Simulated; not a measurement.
# WSe2 (bilayer, stacking AA' type, one sheet): optics inputs, tried as typed

Which of these optics inputs for WSe2 (bilayer, stacking AA' type, one sheet) end well? Each is run as it stands.

Program: an electronic-structure code. Level of theory: plane waves, PAW; the settings change from run to run, as each input shows. These are calculated values, not measurements.

1 further run of the same task is left out (it didn't finish).

## Step 1: The starting structure

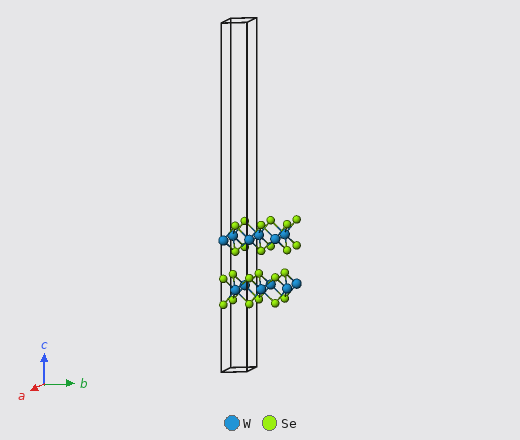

Start, viewed slightly off an axis; tungsten blue, selenium green. 2×3×1 cells are drawn.

Coordinates:

```
W Se
1.0
     3.29926    0.00000    0.00000
    -1.64963    2.85725    0.00000
     0.00000    0.00000   44.81555
W Se
2 4
Direct
  0.33333 0.66667 0.23894
  0.66667 0.33333 0.38584
  0.66667 0.33333 0.27611
  0.66667 0.33333 0.20180
  0.33333 0.66667 0.42298
  0.33333 0.66667 0.34867
```

The cell was relaxed beforehand with r2SCAN+rVV10; those runs aren't shown. No spin polarisation is used; should the compound be magnetic, its bands and low-energy spectrum would differ. The cell holds one sheet and vacuum, and is periodic in the plane alone; ε, where given, is a mean over the whole height of the cell, so ε₂ and ε₁ − 1 scale inversely with that height and aren't the sheet's own values. No run includes spin-orbit coupling, which matters for W.

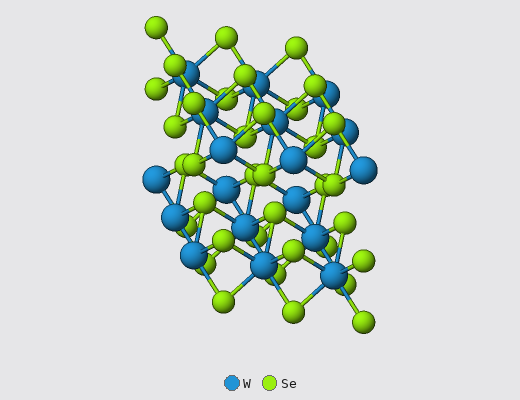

A patch of 3×3 cells of the sheet, seen at a slant, without the cell.

For scale, an earlier run with the standard settings (PBE, 6×6×1, gaussian width 0.1 eV, scissors 0 eV) gave ε∞ 5.26 (xx, yy), 3.45 (zz); tallest peak of ε₂: 7.4 at 2.90 eV.

## Step 2: Try 1

input.yaml reads:

```yaml
crystal:
  lattice:
    - [3.2992626282, 0.0, 0.0]
    - [-1.6496313141, 2.8572452497, 0.0]
    - [0.0, 0.0, 44.8155508752]
  atoms:
    - { symbol: W, position: [0.3333333333, 0.6666666667, 0.2389424771] }
    - { symbol: Se, position: [0.6666666667, 0.3333333333, 0.2761147521] }
    - { symbol: Se, position: [0.6666666667, 0.3333333333, 0.2018037497] }
    - { symbol: W, position: [0.6666666667, 0.3333333333, 0.3858406495] }
    - { symbol: Se, position: [0.3333333333, 0.6666666667, 0.4229793769] }
    - { symbol: Se, position: [0.3333333333, 0.6666666667, 0.3486683745] }
  periodic: [true, true, false]
kpoints:
  mp_grid: { grid: [1, 1, 1] }
hamiltonian:
  xc: pbe
scf:
  occupations: { method: fixed }
output:
  optics:
    e_range: [0, 15]
    de: 0.1
    sigma: 0.05
    scissors: 1.0
    scheme: gaussian
    bands: { spectra_wanted_up_to: 15 }
```

On the command line:

```
> dft run input.yaml --threads 4 --pin off --max-ram 5529MiB --backend cpu --events-out ev --progress --plain --runs-dir out
```

Output:

```text
Warning: RAYON_NUM_THREADS=4 ignored (pool sized by the plan → 4); use --threads N
Engine: dft, x86_64-unknown-linux-gnu
Pseudopotentials: kind: paw
Pseudopotential: W, paw, valence charge 14, recommended cutoff 420 eV (normal), W.paw
Pseudopotential: Se, paw, valence charge 16, recommended cutoff 420 eV (normal), Se.paw
Functional definition: PBE
  parameter kappa = 0.804
  parameter beta = 0.06672455060314922
  exchange = pbe_x(kappa = kappa, mu = beta*pi^2/3)
  correlation = pbe_c(beta = beta)
Crystal: 6 atoms, lattice volume = 422.467 Å³
Basis set: ecut = 420 eV, 8429 PW (Γ)
Bands: 56, of which v1, the nominal top of the filled ones, is band 46 counted from 1 (45 counted from 0)
Symmetry: 12 space group operations
Space group: P-3m1 (ITA 164), of the structure as read, at distance tolerance 7.5e-5 Å
k-points: 1
Non-local potential: W, projectors of the file, l = 0: 3, l = 1: 2, l = 2: 2, l = 3: 1
Non-local potential: Se, projectors of the file, l = 0: 2, l = 1: 2, l = 2: 3, l = 3: 1
PAW form: soft (Blöchl's): semilocal exchange-correlation on the pseudo side does not see the compensation charge
PAW one-centre angular grid: W, 590 points (default); XC on 64 Gauss nodes
PAW one-centre angular grid: Se, 590 points (default); XC on 64 Gauss nodes
Initial density: superposition of atomic densities (neutral atoms: chi_scale 0, normalization atom), corrected by the library's trained network
Initial wavefunctions: pseudopotential atomic-orbital guess
Functional: x = pbe(κ = 0.804, μ = 0.2195149727645171), c = pbe(β = 0.06672455060314922)
SCF iter   1: F=—  HF=-42634.454852 eV  |F-HF|=—  |Δ(HF+E_count)|=         —  Δρ=5.60e-2  dr2=3.71e1  ethr=1.77e-3  ⟨swp⟩=7.0  Hψ=234  notcnv=0  defer=6
preconditioner: auto → Resta (q_TF=auto, 2.116 Å⁻¹)  ε∞=2.7  [insulator: Δε(μ)=2.827 eV  Ē_g=8.251 eV  n_scr=30 (ndim 8)  ℏωp=10.8 eV  f_vac=0.700  ε∞_Penn≈2.7  vacuum switching on, ρ_ref=4.9e-3 e/Å³]
SCF iter   2: F=—  HF=-42637.364039 eV  |F-HF|=—  |Δ(HF+E_count)|=    2.91e0  Δρ=6.63e-2  dr2=5.91e1  ethr=1.77e-3  ⟨swp⟩=5.0  Hψ=151  notcnv=0  defer=7
SCF iter   3: F=—  HF=-42630.300551 eV  |F-HF|=—  |Δ(HF+E_count)|=    7.06e0  Δρ=1.93e-2  dr2=2.69e0  ethr=1.77e-3  ⟨swp⟩=5.0  Hψ=177  notcnv=0  defer=5
SCF iter   4: F=—  HF=-42630.867680 eV  |F-HF|=—  |Δ(HF+E_count)|=   5.67e-1  Δρ=1.88e-2  dr2=1.17e1  ethr=1.77e-3  ⟨swp⟩=4.0  Hψ=119  notcnv=0  defer=7  recentre
SCF iter   5: F=—  HF=-42630.225026 eV  |F-HF|=—  |Δ(HF+E_count)|=   6.43e-1  Δρ=9.46e-3  dr2=1.56e0  ethr=1.77e-3  ⟨swp⟩=4.0  Hψ=100  notcnv=0  defer=7
SCF iter   6: F=—  HF=-42630.099354 eV  |F-HF|=—  |Δ(HF+E_count)|=   1.26e-1  Δρ=3.41e-3  dr2=9.40e-2  ethr=1.70e-3  ⟨swp⟩=3.0  Hψ=99  notcnv=0  defer=2
SCF iter   7: F=—  HF=-42630.081737 eV  |F-HF|=—  |Δ(HF+E_count)|=   1.76e-2  Δρ=8.95e-4  dr2=9.65e-3  ethr=1.02e-4  ⟨swp⟩=4.0  Hψ=107  notcnv=0  defer=8
SCF iter   8: F=—  HF=-42630.081699 eV  |F-HF|=—  |Δ(HF+E_count)|=   3.82e-5  Δρ=5.65e-4  dr2=2.59e-3  ethr=1.05e-5  ⟨swp⟩=3.0  Hψ=76  notcnv=0  defer=8
SCF iter   9: F=—  HF=-42630.081452 eV  |F-HF|=—  |Δ(HF+E_count)|=   2.47e-4  Δρ=1.46e-4  dr2=1.37e-4  ethr=2.81e-6  ⟨swp⟩=3.0  Hψ=88  notcnv=0  defer=8
SCF iter  10: F=—  HF=-42630.081429 eV  |F-HF|=—  |Δ(HF+E_count)|=   2.27e-5  Δρ=4.92e-5  dr2=1.57e-5  ethr=1.49e-7  ⟨swp⟩=3.0  Hψ=73  notcnv=0  defer=8
SCF iter  11: F=—  HF=-42630.081406 eV  |F-HF|=—  |Δ(HF+E_count)|=   2.38e-5  Δρ=4.60e-6  dr2=2.53e-7  ethr=1.71e-8  ⟨swp⟩=4.0  Hψ=106  notcnv=0  defer=8
SCF iter  12: F=—  HF=-42630.081300 eV  |F-HF|=—  |Δ(HF+E_count)|=   1.06e-4  Δρ=3.32e-6  dr2=1.64e-7  ethr=2.75e-10  ⟨swp⟩=4.0  Hψ=128  notcnv=0  defer=8
SCF iter  13: F=—  HF=-42630.081300 eV  |F-HF|=—  |Δ(HF+E_count)|=   1.84e-8  Δρ=9.03e-7  dr2=4.57e-9  ethr=1.78e-10  ⟨swp⟩=4.0  Hψ=110  notcnv=0  defer=8
SCF iter  14: F=—  HF=-42630.081300 eV  |F-HF|=—  |Δ(HF+E_count)|=  9.90e-10  Δρ=3.43e-7  dr2=5.05e-10  ethr=4.96e-12  ⟨swp⟩=4.0  Hψ=126  notcnv=0  defer=8
SCF iter  15: F=—  HF=-42630.081300 eV  |F-HF|=—  |Δ(HF+E_count)|=  5.24e-10  Δρ=1.84e-7  dr2=7.06e-10  ethr=1.00e-12  ⟨swp⟩=3.0  Hψ=89  notcnv=0  defer=8
SCF iter  16: F=—  HF=-42630.081300 eV  |F-HF|=—  |Δ(HF+E_count)|=  4.66e-10  Δρ=1.59e-7  dr2=8.02e-10  ethr=1.00e-12  ⟨swp⟩=3.0  Hψ=86  notcnv=0  defer=5
SCF iter  17: F=—  HF=-42630.081300 eV  |F-HF|=—  |Δ(HF+E_count)|=  1.46e-11  Δρ=4.34e-8  dr2=5.11e-11  ethr=1.00e-12  ⟨swp⟩=2.0  Hψ=72  notcnv=0  defer=5
SCF iter  18: F=-42630.081300 eV  HF=-42630.081300 eV  |F-HF|=2.40e-10  |Δ(HF+E_count)|=  6.11e-10  Δρ=1.67e-8  dr2=5.97e-12  ethr=1.00e-12  ⟨swp⟩=18.0  Hψ=289  notcnv=0
SCF 1 converged in 18 iterations: F = -42630.081300 eV  dr2 = 5.97e-12
NSCF: frozen V_eff on 1 k-points
Optics k sum: 0 of 1 k-points
[...]
WARN: output.optics: on 27 of the rows wanted, those up to 15.000 eV, the energy-loss function is not bounded in the bands left out, and is left empty along some axis. In full: what the bands over the 120 summed would add to eps1, eps2 and the energy-loss function is held between a lower and an upper bound (11 Lanczos steps). eps1, eps2 and their loss function (loss_summed_bands) are given on every row as the summed bands alone make them. Along an axis, on a row where the two bounds hold the loss function to about 1 % of the greater of itself and 0.5 % of |1/eps|, its cell (loss_completed) is given, with the completed eps1 and eps2 that it is formed of (a cell that is left empty reads nan in the table and null in the record). The two bounds hold it so along every axis on 124 of the 151 rows up to 15.000 eV; on the other 27, the lowest at 12.400 eV, those cells are left empty along some axis; the steps ended with no row wanted left that a further step could bound, as where the summed bands' own error is too great, or, of a sum inside the cells of its k-points, where these part, or are assumed to part, too far in what the bands left out add (a denser output.optics.nscf_kmesh narrows that). The run works to bound the rows up to 15.000 eV and no higher ones: a peak of the loss function over that energy may be left empty with no warning. To have the run work for it, set output.optics.bands.spectra_wanted_up_to to a higher energy. perfect_screening_sum, loss_f_sum_n_eff and, beside carriers, perfect_screening_limit are those of loss_summed_bands: over the bounded function the two sums would run over rows that are not all bounded, and lack what the bands left out lay past the top of the energy grid. Bounded is said of the bands left out alone, which are those that the basis at basis.ecutwfc holds: it says nothing of that cutoff, of the k-point mesh, of what the sum inside its cells errs by (eps2_relative_error), of the factors of all_electron_strengths, nor of how far the SCF is converged. The bands left out are taken at the k-points, and what their mean over the points' cells stands off that by is in neither bound: what is assumed of it, which the test of a row counts in, is 0.49 % of |eps| at the most among the values given; a lone k-point or star has no spread of its own, and two or three are taken to part by no less than one; an output.optics.nscf_kmesh whose points fall into four stars or more gives its own (unshifted, two points a side of a simple cubic cell, which gave two of 64 atoms their empty rows back, and three of a face- or body-centred one)
SCF converged after 18 iterations
Free energy (F): -42630.081300 eV
Harris-Foulkes:  -42630.081300 eV  (|F-HF|=2.40e-10)
Internal energy: -42630.081300 eV  (E = F + TS)
E sigma→0 (E₀):  -42630.081300 eV
Fermi energy:    -5.952976 eV
--- Per-component energies (eV) ---
  E_band       = -3422.860794
  E_kinetic    = 1413.512994
  E_local      = -584504.996940  (includes V_loc(G=0)·N_el)
  E_nonlocal   = -2374.953806
  E_hartree    = 291149.111274
  E_xc         = -953.099134
  E_vxc        = -874.143545  (∫ρ·V_xc dr)
  E_paw        = -24775.878811  (= ΣΔE_a)
  E_vpaw       = 619.499054  (= ΣTr[D̂ρ^β])
  E_aug_tail   = -0.002499  (compensation charges beyond the density's cutoff)
  E_ewald      = 277416.225622
  E_smearing   = -0.000000  (= −TS)
  E_closure    = 0.000000  (closes the sum)
  Σ components = -42630.081300   (vs F -42630.081300, Δ=0.00e0)
--- Band table (eV) ---
  k-point 0: bands = ["-78.5561", "-78.5561", "-54.6801", "-54.6801", "-54.6801", "-54.6801", "-54.6021", "-54.6021", "-54.6021", "-54.6021", "-54.5869", "-54.5869", "-54.5869", "-54.5869", "-54.5861", "-54.5861", "-54.5112", "-54.5112", "-54.5110", "-54.5110", "-54.4958", "-54.4955", "-42.9166", "-42.9166", "-42.9166", "-42.9166", "-42.8910", "-42.8909", "-21.7990", "-21.6641", "-20.7318", "-20.5475", "-12.9684", "-12.3711", "-9.4870", "-8.5617", "-8.5617", "-8.5465", "-8.5465", "-8.3229", "-7.6787", "-7.6787", "-7.6419", "-7.6419", "-6.4831", "-5.9530", "-3.5279", "-3.5279", "-3.4806", "-3.4806", "-3.4432", "-3.4432", "-3.4060", "-3.4060", "-1.8605", "-1.5482"]
```

It took 26 s on 4 threads of Intel Xeon Platinum 8175M at 2.50GHz (Skylake/Cascade Lake), shared host; peak memory 1.2 GiB.

From the head of optics.tsv:

```
# eps_inf(xx yy zz) = 4.022372 4.022372 2.936904
# eps_inf_bands = all
# eps_inf_summed_bands(xx yy zz) = 4.004656 4.004656 2.919630
# eps_inf_completed(xx yy zz) = 4.022372 4.022372 2.936904
# eps2_relative_error = 0.0770
# eps_inf_relative_error = 0.5925
# f_sum_n_eff(xx yy zz) = 49.611663 49.611663 49.558304 of n_electrons = 92.000000
# n_bands = 120
# n_bands_set_by = photon_energy
# valid_up_to_ev = 16.502107
# least_direct_gap_ev = 2.425082e0 at k(fractional) = 0.000000 0.000000 0.000000, k_point = 0, channel = 0, bands = 45 46 (counted from 0)
```

The dielectric function from optics.tsv (yy equals xx), one row in 5 (narrow peaks fall between the rows):

```
E (eV)  ε₂ xx  ε₂ zz  ε₁ xx  ε₁ zz
  2.70   0.00   0.00   6.43   3.43
  3.20   5.11   0.57   7.93   3.59
  3.70   5.86   0.56   1.81   3.42
  4.20   2.33   0.47   0.39   3.98
  4.70   1.80   1.03   2.49   4.04
  5.20   4.21   2.13   3.31   4.12
  5.70   4.13   1.88   2.53   4.73
  6.20   3.80   2.90   1.33   3.29
  6.70   3.91   2.92   0.83   3.71
  7.20   2.53   4.26   0.51   1.76
  7.70   2.96   2.56   0.47   0.58
  8.20   2.09   2.40   0.48   1.77
  8.70   1.87   3.69   0.10   1.06
  9.20   1.29   3.75   0.17   0.66
  9.70   1.41   3.39   0.53  -0.19
 10.20   1.41   2.75   0.26  -1.32
 10.70   1.32   1.20   0.38  -0.76
 11.20   1.49   1.01   0.62   0.01
 11.70   1.31   1.36  -0.19  -0.27
 12.20   1.08   1.27  -0.15  -0.52
 12.70   0.79   0.69   0.05  -0.16
 13.20   0.80   0.69   0.10   0.02
 13.70   0.66   0.60   0.03   0.13
 14.20   0.55   0.58   0.21   0.27
 14.70   0.57   0.64   0.15   0.20
```

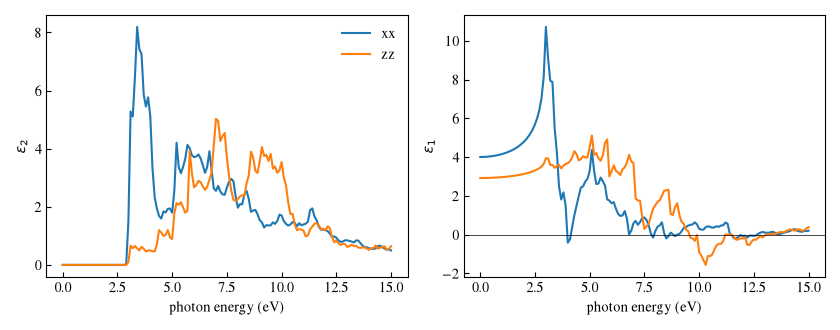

Imaginary (left) and real part (right) of the dielectric function.

Tallest peaks of ε₂ (mean of the periodic axes): 5.3 at 3.10 eV, 8.2 at 3.40 eV, 5.8 at 3.90 eV. The program's own estimate of the error of ε₂ is over 5 %, so the mesh doesn't settle this spectrum.

**Diagnosis.** The run ends without an error, but its result can't be used. The mesh is a single k point. Fix: use a mesh like that of the sound run.

(Part 1 of 3 ends here.)
